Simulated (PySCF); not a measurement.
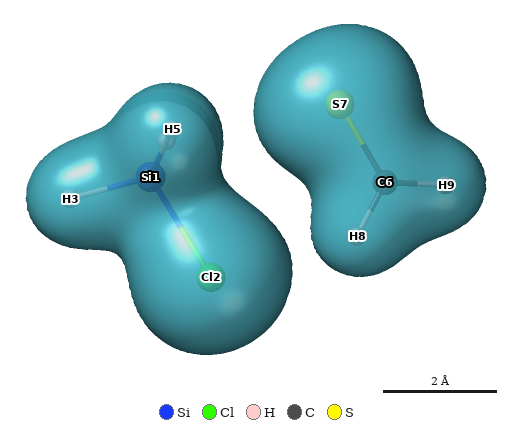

ClH₃Si···CH₂S (SMILES [SiH3]Cl.C=S). Isosurface of the electron density at 0.1 e/Å³ (cyan), seen at a tilt.

Geometry: PBE0-D3(BJ)/def2-SVPD.

Level of theory: wB97M-D3(BJ)/def2-TZVPD, SCF density, gas phase (PySCF).

```yaml
atoms:
  - { symbol: Si, position_ang: [0.0372, 0.3532, -0.0199] }
  - { symbol: Cl, position_ang: [1.9724, -0.0320, -0.7162] }
  - { symbol: H, position_ang: [-0.8756, -0.4336, -0.8960] }
  - { symbol: H, position_ang: [-0.2372, 1.8052, -0.1600] }
  - { symbol: H, position_ang: [-0.0623, -0.1139, 1.3847] }
  - { symbol: C, position_ang: [3.4103, 2.2192, 1.6367] }
  - { symbol: S, position_ang: [1.9370, 2.4512, 2.2429] }
  - { symbol: H, position_ang: [3.5922, 1.4802, 0.8445] }
  - { symbol: H, position_ang: [4.2789, 2.7909, 1.9898] }
```

### Which contacts does the surface bridge?

At this value the surface falls into two separate pieces. It bridges the sampled C–S (1.61 Å), Si–Cl (2.09 Å) and C–H (1.10 Å) contacts, where the density stays above the isovalue. It is pinched off along the sampled Si···S (3.62 Å) contacts. On the grid the lowest density along these lines, outside the cores, is 0.05 e/Å³ (Si···S, 3.62 Å), 1.7 e/Å³ (C–S, 1.61 Å), 0.62 e/Å³ (Si–Cl, 2.09 Å) and 1.9 e/Å³ (C–H, 1.10 Å).

Run time: the PySCF run behind this (9 atoms in its input) needed 79 s of wall time on one thread of Arm Neoverse N1, with a peak memory of 0.63 GiB. The host was shared with other jobs.
